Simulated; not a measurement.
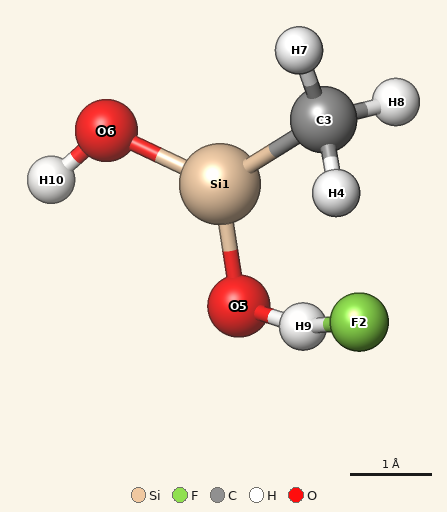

This is the input geometry for a relaxation of CH₅FO₂Si (started from a transition state, displaced along its imaginary mode). The picture is a ball-and-stick view, seen at a tilt.

Theory: RKS PBE0-D4/def2-TZVP.

Input
```yaml
crystal:
  periodic: [false, false, false]
  atoms:
    - {symbol: Si, position_ang: [-0.140074, 0.259059, 0.685779]}
    - {symbol: F, position_ang: [-1.052391, -0.882620, -1.778098]}
    - {symbol: C, position_ang: [1.056475, 0.140777, -0.654727]}
    - {symbol: H, position_ang: [0.396093, -0.492432, -1.160282]}
    - {symbol: O, position_ang: [-1.625683, 0.162243, 0.247535]}
    - {symbol: O, position_ang: [0.213427, 0.256364, 2.252940]}
    - {symbol: H, position_ang: [2.042694, -0.264859, -0.404491]}
    - {symbol: H, position_ang: [1.144998, 1.038521, -1.235642]}
    - {symbol: H, position_ang: [-1.518676, -0.285091, -0.803415]}
    - {symbol: H, position_ang: [-0.517062, 0.068039, 2.850402]}
basis:
  gaussian: {orbitals: def2-TZVP}
hamiltonian: {xc: pbe0, dispersion: d4}
relax: {f_tol: 0.005, max_steps: 200}
```

Command:
```bash
dft run in.yaml --threads 4 --pin off --events-out ev --progress --plain --max-ram 9574MiB
```

Q: What does the optimiser find from here?

A: After 25 accepted moves (28 points after the start) the energy has fallen by 24.1 kcal/mol. The largest force component goes from 2.3 to 0.0036 eV/Å. The line search rejected the trial steps at points 3, 8, 19 of the run, counted from 0. F2 moves most after the best rigid fit: 0.79 Å. Largest moves by element: F 0.79 Å, H 0.78 Å, O 0.51 Å, Si 0.19 Å, C 0.15 Å. Some distances before and after: Si1–H9 2.101 → 2.558 Å, O5–H9 1.147 → 1.579 Å, F2–H9 1.235 → 0.959 Å, C3–H4 1.045 → 1.091 Å. Bonds break, among them: O5–H9 (1.15 → 1.58 Å). Among the angles between lasting bonds that change: Si1–C3–H4 88.9° → 108.6°, C3–Si1–O6 125.4° → 110.0°, C3–Si1–O5 114.9° → 126.8°. Among other motions, groups turn about Si1–C3 by about 40°. Cost: 84 s on 4 threads of Arm Neoverse V1, on a shared host.

Final geometry:

```xyz
10

Si   -0.2019    0.0830    0.6780
F    -1.7892   -0.8324   -2.0580
C     1.1572    0.1735   -0.5460
H     0.7659   -0.1169   -1.5217
O    -1.6484   -0.3172    0.4086
O     0.3436    0.4975    2.1405
H     1.9725   -0.4932   -0.2555
H     1.5576    1.1889   -0.5907
H    -1.8641   -0.6671   -1.1165
H    -0.2934    0.4838    2.8612
```

After the run, drawn alike:

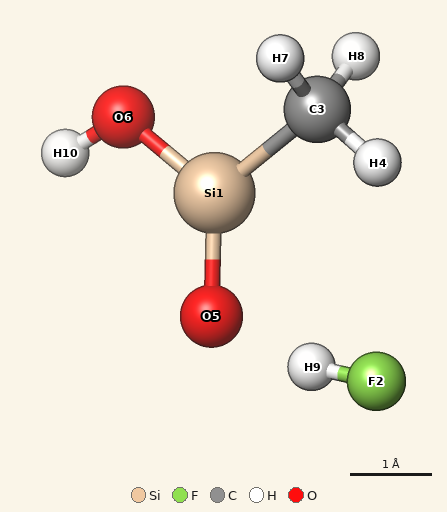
